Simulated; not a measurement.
# GaOs3Pt12: random occupations of a lattice

This session takes GaOs3Pt12 and sets out to see how the arrangement of the elements on one lattice changes energy, volume and gap.

Method: DFT PBE, scalar-relativistic, plane waves, PAW.

### Step 1. Starting point

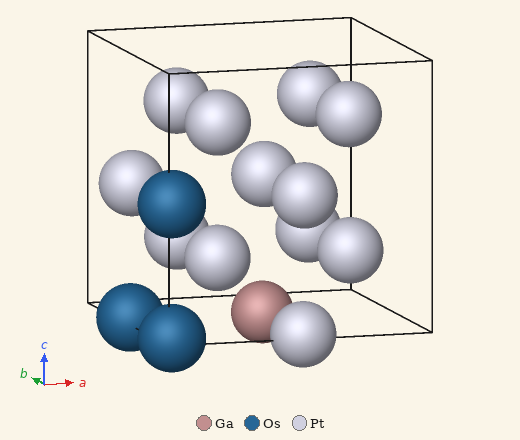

The starting structure, seen slightly off an axis (gallium pink, osmium blue, platinum light grey). Each atom of the cell is drawn once.

The sites of an ideal bcc lattice, at a guessed lattice constant, take 12 Pt, 3 Os, 1 Ga (sublattices apart by semicolons), with a shake of 0.02 Å. Warren-Cowley parameters of the first shell (negative: unlike neighbours preferred): Ga-Os +1.00, Ga-Pt -0.33, Os-Pt -0.33. In a cell this small the draw can fall short of the order aimed at.

Structure file:

```xyz
16
Lattice="6.2920 0.0000 0.0000 0.0000 6.2920 0.0000 0.0000 0.0000 6.2920" Properties=species:S:1:pos:R:3 pbc="T T T"
Ga    3.1178    3.1526    6.2728
Os    6.2872    0.0445    0.0196
Os    6.2651    3.1735    0.0051
Os    6.2832    0.0293    3.1250
Pt    3.1100    6.2604    6.2606
Pt    1.5565    1.5750    1.5584
Pt    3.1584    0.0142    3.1733
Pt    4.7259    1.5573    1.5830
Pt    0.0050    3.1679    3.1124
Pt    1.5648    4.7055    1.5586
Pt    1.5676    1.5840    4.6905
Pt    3.1658    3.1514    3.1707
Pt    4.7009    4.7137    1.5672
Pt    4.7053    1.6112    4.7269
Pt    1.5553    4.7243    4.6996
Pt    4.7340    4.6959    4.7055
```

### Step 2. Relaxation without symmetry, coarse mesh

Cell and atoms move without symmetry, on a coarse mesh with loose thresholds.

Contents of input.yaml:

```yaml
crystal:
  lattice:
    - [6.29203664, 0.0, 0.0]
    - [0.0, 6.29203664, 0.0]
    - [0.0, 0.0, 6.29203664]
  atoms:
    - { symbol: Ga, position: [0.495518422, 0.5010385925, 0.9969347735] }
    - { symbol: Os, position: [0.9992295495, 0.0070718401, 0.0031180349] }
    - { symbol: Os, position: [0.9957218261, 0.5043739278, 0.0008083627] }
    - { symbol: Os, position: [0.9985986794, 0.0046543407, 0.4966525832] }
    - { symbol: Pt, position: [0.4942697845, 0.9949704409, 0.9950083005] }
    - { symbol: Pt, position: [0.2473716328, 0.2503234896, 0.2476727133] }
    - { symbol: Pt, position: [0.5019632505, 0.0022640558, 0.5043327049] }
    - { symbol: Pt, position: [0.7510849376, 0.2475025565, 0.2515884246] }
    - { symbol: Pt, position: [0.0007956373, 0.5034749526, 0.4946499007] }
    - { symbol: Pt, position: [0.2486936372, 0.747847455, 0.247702182] }
    - { symbol: Pt, position: [0.2491408663, 0.2517444974, 0.7454686483] }
    - { symbol: Pt, position: [0.5031440717, 0.5008565284, 0.5039155846] }
    - { symbol: Pt, position: [0.747115453, 0.7491480913, 0.2490838519] }
    - { symbol: Pt, position: [0.7478259518, 0.2560654007, 0.7512449621] }
    - { symbol: Pt, position: [0.2471823273, 0.7508388315, 0.7469101908] }
    - { symbol: Pt, position: [0.7523853973, 0.7463273157, 0.7478443248] }
  symmetry: { detect: false }
basis:
  ecutwfc: 420
kpoints:
  mp_grid: { grid: [2, 2, 2], shift: [0.5, 0.5, 0.5] }
hamiltonian:
  xc: pbe
scf:
  occupations: { method: gaussian, width: 0.1 }
  lower_state_search: "off"
output:
  forces: true
  stress: true
  eigenvalues: true
relax:
  adjacent_minimum: "off"
  f_tol: 0.04
  max_steps: 50
  cell: { stress_tol: 0.3 }
```

Started as:

```bash
dft run input.yaml --threads 4 --pin off --max-ram 9216MiB --backend cpu --events-out ev --progress --plain --runs-dir out
```

Output, cut to the lines that bear on the results:

```text
Warning: RAYON_NUM_THREADS=4 ignored (pool sized by the plan → 4); use --threads N
[...]
Pseudopotentials: kind: paw
Pseudopotential: Ga, paw, valence charge 13, recommended cutoff 420 eV (normal), Ga.paw
Pseudopotential: Os, paw, valence charge 16, recommended cutoff 420 eV (normal), Os.paw
Pseudopotential: Pt, paw, valence charge 18, recommended cutoff 420 eV (normal), Pt.paw
Functional definition: PBE
[...]
Crystal: 16 atoms, lattice volume = 249.100 Å³
Basis set: ecut = 420 eV, 4945 PW (Γ), exchange–correlation on 90×90×90 points (8 copies of the dense FFT grid, shifted against one another)
Bands: 167, of which v1, the nominal top of the filled ones, is band 139 counted from 1 (138 counted from 0)
[...]
relax step  15: F+E_penalty+E_count = -188212.53467635 eV  Δ(F+E_penalty+E_count) = -6.603e-3 eV  max|allowed force component| = 1.191e-1 eV/Å  Δτ_max = 0.0408 Å  P = +0.053 GPa  Ω = 247.690 Å³  energy of the carried Pulay correction = +1.063e-4 eV  (6 SCF iters, dr2 threshold 1.60e-6 eV, accepted)
relax step  16: F+E_penalty+E_count = -188212.53906360 eV  Δ(F+E_penalty+E_count) = -4.387e-3 eV  max|allowed force component| = 2.558e-2 eV/Å  Δτ_max = 0.0112 Å  P = -0.006 GPa  Ω = 247.776 Å³  energy of the carried Pulay correction = +4.659e-5 eV  (6 SCF iters, dr2 threshold 8.86e-7 eV, accepted)
[...]
SCF iter   6: F=-188212.539137 eV  HF=-188212.539137 eV  |F-HF|=8.73e-11  |Δ(HF+E_count)|=  5.82e-11  Δρ=1.71e-7  dr2=7.17e-11  ethr=1.00e-12  ⟨swp⟩=1.5  Hψ=1389  notcnv=0
[...]
```

[end of part 1 of 3]

Wall-clock times with 16 atoms in the input, where recorded: PBE single point (3 runs), 71 to 98 s each; PBE cell relaxation (2 runs), 1.8 to 3.7 min each. They ran on 4 threads of AMD EPYC 7R43 (Zen 3). This isn't a like-for-like benchmark. The hosts were shared, so the times are rough. The program was a development build.
